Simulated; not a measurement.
**Ca3ScB3: a trial structure relaxed**

The task: take a trial cell of Ca3ScB3 to zero force and stress.

Program: an electronic-structure code. Level of theory: DFT PBE, scalar-relativistic, plane waves, PAW. These are calculated values, not measurements.

### Step 1. The structure to begin with

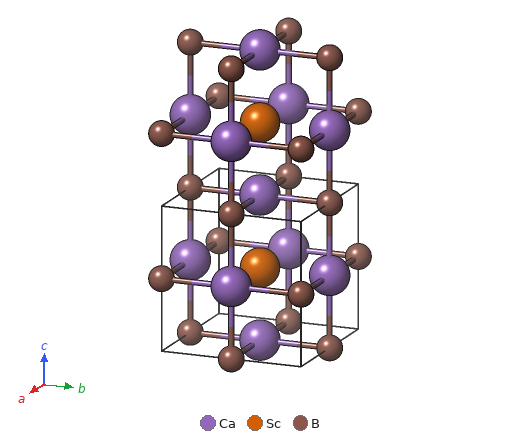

The starting structure, seen slightly off an axis (calcium purple, scandium orange, boron brown). 1×1×2 cells are drawn. Atoms on the faces are drawn again on the opposite ones.

Coordinates:

```xyz
7
Lattice="4.9195 0.0000 0.0000 0.0000 4.9195 0.0000 0.0000 0.0000 4.9195" Properties=species:S:1:pos:R:3 pbc="T T T"
Ca    2.4598    2.4598    0.0000
Ca    0.0000    2.4598    2.4598
Ca    2.4598    0.0000    2.4598
Sc    2.4598    2.4598    2.4598
B     2.4598    0.0000    0.0000
B     0.0000    2.4598    0.0000
B     0.0000    0.0000    2.4598
```

A structure generator made this guess: species swapped into a database cell of La3GaBr3 (Pm-3m, No. 221), with Ca on the La sites, Sc on the Ga sites and B on the Br sites. Its size is a rough estimate.

### Step 2. The guess as it stands, on a coarse mesh

input.yaml reads:

```yaml
crystal:
  lattice:
    - [4.91954861, 0.0, 0.0]
    - [0.0, 4.91954861, 0.0]
    - [0.0, 0.0, 4.91954861]
  atoms:
    - { symbol: Ca, position: [0.5, 0.5, 0.0] }
    - { symbol: Ca, position: [0.0, 0.5, 0.5] }
    - { symbol: Ca, position: [0.5, 0.0, 0.5] }
    - { symbol: Sc, position: [0.5, 0.5, 0.5] }
    - { symbol: B, position: [0.5, 0.0, 0.0] }
    - { symbol: B, position: [0.0, 0.5, 0.0] }
    - { symbol: B, position: [0.0, 0.0, 0.5] }
basis:
  ecutwfc: 420
kpoints:
  mp_grid: { grid: [4, 4, 4] }
hamiltonian:
  xc: pbe
scf:
  occupations: { method: gaussian, width: 0.1 }
  lower_state_search: "off"
output:
  forces: true
  stress: true
  eigenvalues: true
```

On the command line:

```console
> dft run input.yaml --threads 1 --pin off --max-ram 2048MiB --backend cpu --events-out ev --progress --plain --runs-dir out
```

Output, shortened:

```text
Warning: RAYON_NUM_THREADS=1 ignored (pool sized by the plan → 1); use --threads N
[...]
Pseudopotentials: kind: paw
Pseudopotential: Ca, paw, valence charge 10, recommended cutoff 420 eV (normal), Ca.paw
Pseudopotential: Sc, paw, valence charge 11, recommended cutoff 420 eV (normal), Sc.paw
Pseudopotential: B, paw, valence charge 3, recommended cutoff 420 eV (normal), B.paw
Functional definition: PBE
[...]
Crystal: 7 atoms, lattice volume = 119.063 Å³
Basis set: ecut = 420 eV, 2325 PW (Γ), exchange–correlation on 72×72×72 points (8 copies of the dense FFT grid, shifted against one another)
Bands: 32, of which v1, the nominal top of the filled ones, is band 25 counted from 1 (24 counted from 0)
Symmetry: 48 space group operations
[...]
Free energy (F): -8038.424715 eV
[...]
E sigma→0 (E₀):  -8038.410897 eV
Entropy (-TS):   -0.027635 eV (-3.948 meV/atom)
Fermi energy:    8.609267 eV
[...]
--- Forces (eV/Å), atoms counted from 1 ---
  atom   1  Ca     0.00000000    -0.00000000     0.00000000
  atom   2  Ca     0.00000000    -0.00000000     0.00000000
  atom   3  Ca     0.00000000    -0.00000000    -0.00000000
  atom   4  Sc     0.00000000     0.00000000    -0.00000000
  atom   5  B      0.00000000    -0.00000000     0.00000000
  atom   6  B      0.00000000    -0.00000000    -0.00000000
  atom   7  B      0.00000000    -0.00000000     0.00000000
[...]
--- Stress (GPa, compression-positive) ---
       19.531741      -0.000000       0.000000
       -0.000000      19.531741       0.000000
        0.000000       0.000000      19.531741
  P = ⅓ Tr σ = 19.5317 GPa (195.317 kbar)
--- Band table (eV; the first three rows and the last of 10) ---
[...]
```

Run time: 3.1 s. Hardware: 1 thread of Intel Xeon Platinum 8375C at 2.90GHz (Ice Lake), shared host; peak memory 0.44 GiB.

From the probe: pressure 19.5 GPa, largest force 0.00 eV/Å, gap on this mesh none (metal). A cheap, loose relaxation comes first.

(Continued in part 2 of 3.)
